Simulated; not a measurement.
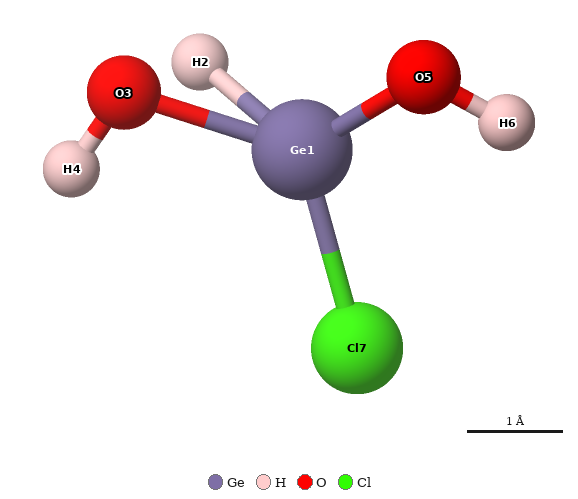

Figure 1. The starting structure (ball-and-stick view, seen at a tilt; atoms are numbered from 1 in the order of the input). Sticks mark near contacts. Bond lengths as drawn: Cl–Ge 2.22 Å, Ge–H 1.75 Å, Ge–O 1.77 to 1.97 Å and H–O 1.01 Å.

GeH$_{3}$ClO$_{2}$: geometry relaxation (part 1 of 2)

The run: geometry relaxation of GeH$_{3}$ClO$_{2}$. Method and program: RKS PBE-D4/def2-SVP.

The input holds or restrains some coordinates. It belongs to a series of runs on one base structure; here: pulled along the bonds that form and break, towards end B. Figures and captions count atoms from 1; the log counts them from 0 in places.

The input:
```yaml
crystal:
  periodic: [false, false, false]
  atoms:
    - { symbol: Ge, position_ang: [0.0, 0.0, 0.0] }
    - { symbol: H, position_ang: [0.9237, 0.0, 1.4863] }
    - { symbol: O, position_ang: [1.9022, 0.0, 0.5126] }
    - { symbol: H, position_ang: [2.2186, -0.9521, 0.3959] }
    - { symbol: O, position_ang: [-0.8337, 1.4443, -0.5894] }
    - { symbol: H, position_ang: [-1.7915, 1.2136, -0.8118] }
    - { symbol: Cl, position_ang: [-1.0456, -1.8115, -0.7393] }
basis:
  gaussian: { orbitals: def2-SVP }
hamiltonian:
  xc: pbe
  dispersion: d4
relax:
  f_tol: 0.15
  max_steps: 25
  restrain:
    - { distance: [1, 2], at: 1.01, k: 30.0 }
    - { distance: [0, 1], at: 2.75, k: 30.0 }
    - { distance: [0, 2], at: 2.97, k: 30.0 }
```

Machine: 2 threads of AMD EPYC (Zen 3), 32 GiB of memory available, shared host.

Run as:
```bash
dft run input.yaml --threads 2 --pin off --max-ram 3072MiB --backend cpu --events-out ev --progress --plain --runs-dir out
```

Output:
```
The last accepted step is kept in [file] (removed where the run ends without a failure and the disk answers)
Engine: dft, x86_64-unknown-linux-gnu
Functional definition: PBE
  parameter kappa = 0.804
  parameter beta = 0.06672455060314922
  exchange = pbe_x(kappa = kappa, mu = beta*pi^2/3)
  correlation = pbe_c(beta = beta)
1006 factors; their error is unknown
mean field evaluation 1: about -73140.0812 eV, gradient 7.8e1 eV
mean field evaluation 2: about -73041.1983 eV, gradient 2.1e2 eV
mean field evaluation 4: about -73148.8724 eV, gradient 2.6e1 eV
mean field evaluation 8: about -73150.8859 eV, gradient 2.0e-1 eV
mean field evaluation 16: about -73150.8323 eV, gradient 9.2e-4 eV
mean field -73150.83225427 eV, -2688.2435019293 hartree, gradient 3.6e-5 eV, S^2 0.000000; 0 other end points of the search recorded, 0 dependent functions left out
the calculation of the forces begins
reference -73150.83228635 eV, -2688.2435031082 hartree; 34, 34 occupied and 59, 59 virtual orbitals, 1006 factors
relax step   1: F+E_penalty+E_count = -73150.97043219 eV  Δ(F+E_penalty+E_count) = +0.000e0 eV  max|allowed force component| = 2.956e0 eV/Å  E_restraint = 32.05807425 eV  max|allowed force component, restraints' pulls added| = 4.623e1 eV/Å  Δτ_max = 0.0000 Å  (29 SCF iters, accepted)
  distance H 1 - O 2 = 1.3804 Å
  distance Ge 0 - H 1 = 1.7499 Å
  distance Ge 0 - O 2 = 1.9701 Å
these checks for a lower state are left out or cut short: starts, cluster_reference, orbital_swaps, neighbouring_geometries, increment
1006 factors; their error is unknown
mean field -73150.52249371 eV, -2688.2321184387 hartree, gradient 2.6e-5 eV, S^2 0.000000; 0 other end points of the search recorded, 0 dependent functions left out
[... from here on the field's lines of each further geometry are left out, up to the last ...]
relax step   2: F+E_penalty+E_count = -73150.67057555 eV  Δ(F+E_penalty+E_count) = +2.999e-1 eV  max|allowed force component| = 4.218e0 eV/Å  E_restraint = 17.21976594 eV  max|allowed force component, restraints' pulls added| = 3.152e1 eV/Å  Δτ_max = 0.1935 Å  (36 SCF iters, accepted)
relax step   3: F+E_penalty+E_count = -73150.58988256 eV  Δ(F+E_penalty+E_count) = +8.069e-2 eV  max|allowed force component| = 4.689e0 eV/Å  E_restraint = 6.28591442 eV  max|allowed force component, restraints' pulls added| = 1.638e1 eV/Å  Δτ_max = 0.1920 Å  (36 SCF iters, accepted)
relax step   4: F+E_penalty+E_count = -73151.46250751 eV  Δ(F+E_penalty+E_count) = -8.726e-1 eV  max|allowed force component| = 4.247e0 eV/Å  E_restraint = 0.90960509 eV  max|allowed force component, restraints' pulls added| = 5.587e0 eV/Å  Δτ_max = 0.1949 Å  (35 SCF iters, accepted)
relax step   5: F+E_penalty+E_count = -73152.60290092 eV  Δ(F+E_penalty+E_count) = -1.140e0 eV  max|allowed force component| = 1.733e0 eV/Å  E_restraint = 0.04216182 eV  max|allowed force component, restraints' pulls added| = 1.733e0 eV/Å  Δτ_max = 0.1943 Å  (35 SCF iters, accepted)
relax step   6: F+E_penalty+E_count = -73153.13286420 eV  Δ(F+E_penalty+E_count) = -5.300e-1 eV  max|allowed force component| = 1.114e0 eV/Å  E_restraint = 0.00671402 eV  max|allowed force component, restraints' pulls added| = 1.114e0 eV/Å  Δτ_max = 0.1997 Å  (34 SCF iters, accepted)
relax step   7: F+E_penalty+E_count = -73153.30978102 eV  Δ(F+E_penalty+E_count) = -1.769e-1 eV  max|allowed force component| = 1.835e0 eV/Å  E_restraint = 0.01232534 eV  max|allowed force component, restraints' pulls added| = 1.835e0 eV/Å  Δτ_max = 0.1944 Å  (32 SCF iters, accepted)
relax step   8: F+E_penalty+E_count = -73153.35357738 eV  Δ(F+E_penalty+E_count) = -4.380e-2 eV  max|allowed force component| = 1.850e0 eV/Å  E_restraint = 0.01771290 eV  max|allowed force component, restraints' pulls added| = 1.850e0 eV/Å  Δτ_max = 0.1948 Å  (30 SCF iters, accepted)
relax step   9: F+E_penalty+E_count = -73153.46026064 eV  Δ(F+E_penalty+E_count) = -1.067e-1 eV  max|allowed force component| = 1.100e0 eV/Å  E_restraint = 0.01130985 eV  max|allowed force component, restraints' pulls added| = 1.100e0 eV/Å  Δτ_max = 0.0713 Å  (29 SCF iters, accepted)
relax step  10: F+E_penalty+E_count = -73153.50443421 eV  Δ(F+E_penalty+E_count) = -4.417e-2 eV  max|allowed force component| = 1.708e0 eV/Å  E_restraint = 0.00951447 eV  max|allowed force component, restraints' pulls added| = 1.647e0 eV/Å  Δτ_max = 0.1811 Å  (30 SCF iters, accepted)
relax step  11: F+E_penalty+E_count = -73153.60212077 eV  Δ(F+E_penalty+E_count) = -9.769e-2 eV  max|allowed force component| = 5.539e-1 eV/Å  E_restraint = 0.00490367 eV  max|allowed force component, restraints' pulls added| = 4.896e-1 eV/Å  Δτ_max = 0.1998 Å  (32 SCF iters, accepted)
relax step  12: F+E_penalty+E_count = -73153.62554603 eV  Δ(F+E_penalty+E_count) = -2.343e-2 eV  max|allowed force component| = 1.048e0 eV/Å  E_restraint = 0.00460723 eV  max|allowed force component, restraints' pulls added| = 1.048e0 eV/Å  Δτ_max = 0.1978 Å  (32 SCF iters, accepted)
relax step  13: F+E_penalty+E_count = -73153.65119733 eV  Δ(F+E_penalty+E_count) = -2.565e-2 eV  max|allowed force component| = 6.812e-1 eV/Å  E_restraint = 0.00602358 eV  max|allowed force component, restraints' pulls added| = 6.812e-1 eV/Å  Δτ_max = 0.1568 Å  (34 SCF iters, accepted)
relax step  14: F+E_penalty+E_count = -73153.66314500 eV  Δ(F+E_penalty+E_count) = -1.195e-2 eV  max|allowed force component| = 8.439e-1 eV/Å  E_restraint = 0.00830592 eV  max|allowed force component, restraints' pulls added| = 8.439e-1 eV/Å  Δτ_max = 0.1942 Å  (29 SCF iters, accepted)
relax step  15: F+E_penalty+E_count = -73153.69681186 eV  Δ(F+E_penalty+E_count) = -3.367e-2 eV  max|allowed force component| = 7.225e-1 eV/Å  E_restraint = 0.00746230 eV  max|allowed force component, restraints' pulls added| = 5.143e-1 eV/Å  Δτ_max = 0.1530 Å  (29 SCF iters, accepted)
relax step  16: F+E_penalty+E_count = -73153.72123974 eV  Δ(F+E_penalty+E_count) = -2.443e-2 eV  max|allowed force component| = 8.296e-1 eV/Å  E_restraint = 0.00976482 eV  max|allowed force component, restraints' pulls added| = 6.770e-1 eV/Å  Δτ_max = 0.1958 Å  (30 SCF iters, accepted)
relax step  17: F+E_penalty+E_count = -73153.74234966 eV  Δ(F+E_penalty+E_count) = -2.111e-2 eV  max|allowed force component| = 7.978e-1 eV/Å  E_restraint = 0.00846247 eV  max|allowed force component, restraints' pulls added| = 2.238e-1 eV/Å  Δτ_max = 0.1999 Å  (34 SCF iters, accepted)
relax step  18: F+E_penalty+E_count = -73153.75169159 eV  Δ(F+E_penalty+E_count) = -9.342e-3 eV  max|allowed force component| = 6.991e-1 eV/Å  E_restraint = 0.00997219 eV  max|allowed force component, restraints' pulls added| = 1.358e-1 eV/Å  Δτ_max = 0.1033 Å  (28 SCF iters, accepted)
relax step  19: F+E_penalty+E_count = -73153.74107039 eV  Δ(F+E_penalty+E_count) = +1.062e-2 eV  max|allowed force component| = 1.024e0 eV/Å  E_restraint = 0.01127695 eV  max|allowed force component, restraints' pulls added| = 6.288e-1 eV/Å  Δτ_max = 0.1736 Å  (29 SCF iters, rejected (line search))
relax step  20: F+E_penalty+E_count = -73153.75480944 eV  Δ(F+E_penalty+E_count) = -3.118e-3 eV  max|allowed force component| = 8.085e-1 eV/Å  E_restraint = 0.01040407 eV  max|allowed force component, restraints' pulls added| = 2.278e-1 eV/Å  Δτ_max = 0.0838 Å  (28 SCF iters, accepted)
the calculation of the forces begins
reference -73153.60987775 eV, -2688.3455777095 hartree; 34, 34 occupied and 59, 59 virtual orbitals, 1006 factors
relax step  21: F+E_penalty+E_count = -73153.75691375 eV  Δ(F+E_penalty+E_count) = -2.104e-3 eV  max|allowed force component| = 7.468e-1 eV/Å  E_restraint = 0.01077914 eV  max|allowed force component, restraints' pulls added| = 5.410e-2 eV/Å  Δτ_max = 0.0478 Å  (29 SCF iters, accepted)
  distance H 1 - O 2 = 0.9913 Å
  distance Ge 0 - H 1 = 2.7586 Å
  distance Ge 0 - O 2 = 2.9528 Å
```

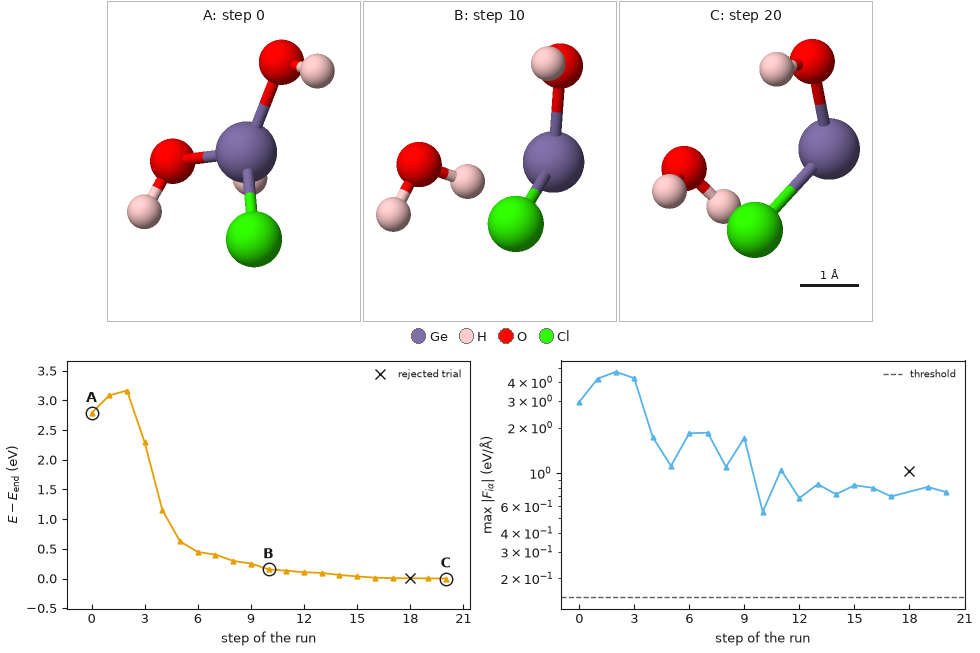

Figure 2. Frames of the restrained relaxation (ball-and-stick view, seen at a tilt) above the curves, on which the letters mark them (the first geometry is step 0 here and step 1 in the log).

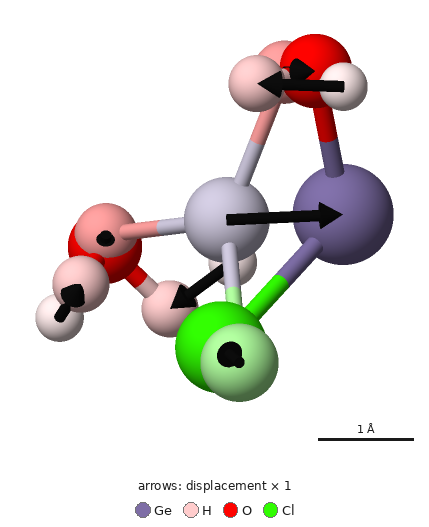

Figure 3. Start (faint) and end (solid) with the displacements as black arrows, at true length (ball-and-stick view, seen at a tilt). The two geometries are laid on each other by the best rigid fit. Ge1 moves most after the best rigid fit: 1.23 Å. Largest moves by element: Ge 1.23 Å, H 0.93 Å, Cl 0.53 Å, O 0.39 Å. Among the contacts that change: Ge1–H2 1.750 → 2.759 Å, Ge1–O3 1.970 → 2.953 Å, H2–O3 1.380 → 0.991 Å, Ge1–Cl7 2.218 → 2.287 Å. New bonds form: H2–O3 (1.38 → 0.99 Å). Bonds break: Ge1–H2 (1.75 → 2.76 Å), Ge1–O3 (1.97 → 2.95 Å). Among the angles that change: O5–Ge1–Cl7 109.5° → 97.9°, Ge1–O5–H6 109.5° → 112.6°. After 20 geometry steps the energy has fallen by 2.786 eV. The largest force component goes from 3 to 0.75 eV/Å. The line search rejected the trial step at point 18 (counted from 0) and went back. (Atoms are counted from 1 in the order of the input.)

```
1006 factors; their error is unknown
mean field -73153.60984713 eV, -2688.3455765843 hartree, gradient 5.4e-6 eV, S^2 0.000000; 1 other end points of the search recorded, 0 dependent functions left out
the calculation of the forces begins
reference -73153.60987775 eV, -2688.3455777095 hartree; 34, 34 occupied and 59, 59 virtual orbitals, 1006 factors
Total energy: -73153.75694437 eV, -2688.3509823081 hartree
Atom 0 at    -0.957755     0.194869     0.744161 Å, force     0.293051    -0.003513    -0.023557 eV/Å
Atom 1 at     1.615733    -0.493264     1.460785 Å, force     0.466074     0.238793    -0.390290 eV/Å
Atom 2 at     1.987805    -0.003383     0.683469 Å, force    -0.746763    -0.287805     0.467162 eV/Å
Atom 3 at     1.745405    -0.621454    -0.041218 Å, force     0.010032     0.023864    -0.001835 eV/Å
Atom 4 at    -1.304613     1.393345    -0.543619 Å, force    -0.035291     0.036139    -0.029204 eV/Å
Atom 5 at    -1.199888     1.019654    -1.442488 Å, force     0.023951    -0.001393    -0.018261 eV/Å
Atom 6 at    -0.512988    -1.595468    -0.606791 Å, force    -0.011055    -0.006085    -0.004014 eV/Å
Dipole moment:    -0.079161    -0.153401     0.108789 e Å
```

Trajectory as extended XYZ (Å, eV, eV/Å), 21 frames, from step=1 to step=21:
```
7
Properties=species:S:1:pos:R:3:forces:R:3 step=1 energy=-73150.97043
Ge    0.0000    0.0000    0.0000   -1.4295  -0.4717   2.9559
H     0.9237    0.0000    1.4863   -0.6089  -0.1797  -0.4257
O     1.9022    0.0000    0.5126    1.9794  -0.7432  -1.0035
H     2.2186   -0.9521    0.3959   -0.0310   0.8389   0.2414
O    -0.8337    1.4443   -0.5894   -1.2614   0.6232  -1.2093
H    -1.7915    1.2136   -0.8118    1.2841   0.2522   0.1034
Cl   -1.0456   -1.8115   -0.7393    0.0672  -0.3197  -0.6621
```

Run time: the PBE-D4/def2-SVP relaxation behind this (7 atoms in its input) needed 23 s on 2 threads of AMD EPYC 7R43 (Zen 3). The machine was shared, and the program was a development build.
